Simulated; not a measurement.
**Run report: SiH2O, single-point calculation**

- system: SiH2O
- method: BLYP/def2-TZVP, RKS

The geometry was optimised with r2SCAN/def2-SVP.

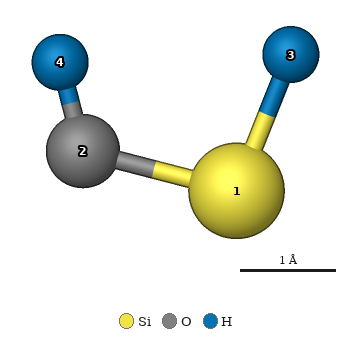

Figure 1. The structure (ball-and-stick view, seen on its broad side; atoms are numbered from 1 in the order of the input). Bond lengths as drawn: H–O 0.97 Å, H–Si 1.56 Å and O–Si 1.67 Å.

Input file:
```yaml
basis:
  gaussian:
    orbitals: def2-TZVP
crystal:
  periodic: [false, false, false]
  atoms:
    - symbol: Si
      position_ang: [0.425752, 0.348609, 0.971482]
    - symbol: O
      position_ang: [1.498909, -0.504664, 0.012489]
    - symbol: H
      position_ang: [-0.490522, -0.846070, 1.370714]
    - symbol: H
      position_ang: [1.363661, -1.455575, -0.097386]
hamiltonian:
  xc: {name: BLYP}
```

Hardware: 1 thread of Arm Neoverse V2, 24 GiB of memory available, shared host.

Command:
```bash
dft run in.yaml --threads 1 --pin off --max-ram 3480MiB --events-out events.jsonl --progress --plain --runs-dir runs
```

Output:
```
Functional definition: BLYP
  name "BLYP"
  parameter beta = 0.0042
  parameter a = 0.04918
  parameter b = 0.132
  parameter c = 0.2533
  parameter d = 0.349
  exchange = b88_x(beta = beta)
  correlation = lyp_c(a = a, b = b, c = c, d = d)
491 factors; their error is unknown
mean field evaluation 1: about -9950.6582 eV, gradient 6.5e1 eV
mean field evaluation 2: about -9884.7848 eV, gradient 1.7e2 eV
mean field evaluation 4: about -9957.5449 eV, gradient 7.1e0 eV
mean field evaluation 8: about -9957.7277 eV, gradient 2.2e-1 eV
mean field evaluation 16: about -9957.7278 eV, gradient 4.6e-5 eV
mean field -9957.72775664 eV, -365.9397454661 hartree, gradient 4.6e-5 eV, S^2 0.000000; 0 other end points of the search recorded, 0 dependent functions left out
reference -9957.72801143 eV, -365.9397548297 hartree; 12, 12 occupied and 68, 68 virtual orbitals, 491 factors
Total energy: -9957.72801143 eV, -365.9397548297 hartree
```

Summary:

| quantity | value |
| --- | --- |
| outcome | converged |
| total energy | −365.939755 hartree |
| basis functions | 80 |
| SCF solution under orbital rotations | stable |
| wall time | 0.66 s |
| peak memory | 0.083 GiB |
